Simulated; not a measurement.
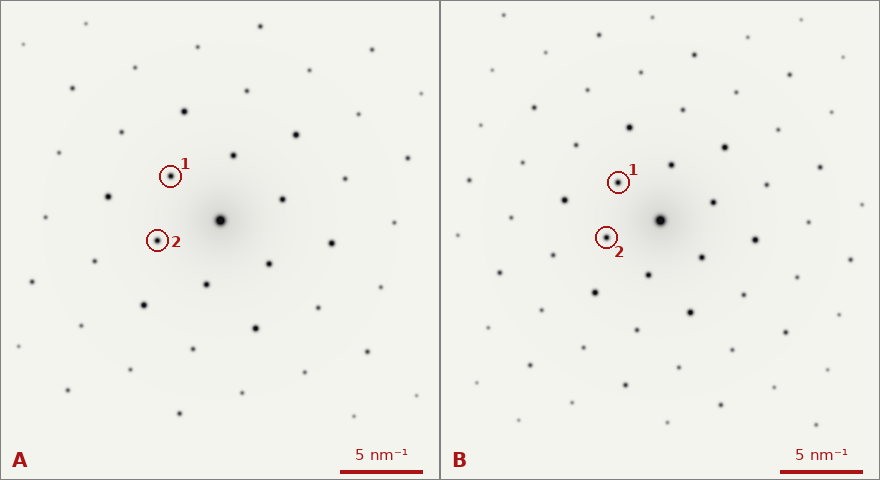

Kinematic electron diffraction patterns (200 kV, B = 0.5 Å², same scale) along [001] of the run's own cell, for the start and the end of one relaxation of GaH with DFT PBE, scalar-relativistic, plane waves, PAW. k mesh 18×18×10. The start is a generated model structure, and the relaxation ends in the nearest stationary point of its symmetry, not necessarily the ground state. Spot 1 is 0 -1 0 and spot 2 is 1 -1 0 in both.

Start structure:

```
CELL_PARAMETERS angstrom
3.34722 0.00000 0.00000
-1.67361 2.89878 0.00000
0.00000 0.00000 5.36046
ATOMIC_POSITIONS crystal
Ga 0.33333 0.66667 0.00000
Ga 0.66667 0.33333 0.50000
H 0.33333 0.66667 0.38210
H 0.66667 0.33333 0.88210
```

Question: Which pattern belongs to the start structure, and which to the relaxed one?

Answer: B is the start: its cell gives d(1) = 2.899 Å, d(2) = 2.899 Å and an angle of 60.0°. A is the relaxed structure, with d(1) = 2.472 Å (-14.7 %), d(2) = 2.472 Å (-14.7 %) and 60.0°.

Question: Summarise the relaxation behind the change.

Answer: The volume changed by -8.3 % to 11.92 Å³ an atom; with the mean shift removed, the atoms moved by up to 0.40 Å relative to the cell; the space group stayed P6_3mc (No. 186); the free energy fell by 44 meV an atom. Relaxed cell: a = 2.855 Å, b = 2.855 Å, c = 6.756 Å, α = 90.00°, β = 90.00°, γ = 120.00°.

The PBE cell relaxation behind this (4 atoms in its input) took 9.1 min of wall time on one thread of Arm Neoverse V1, with a peak memory of 0.5 GiB. Launch command: `dft run input.yaml --threads 1 --pin off --max-ram 2560MiB --backend cpu --events-out ev --progress --plain --runs-dir out`. The host was shared with other jobs. The program was a development build.
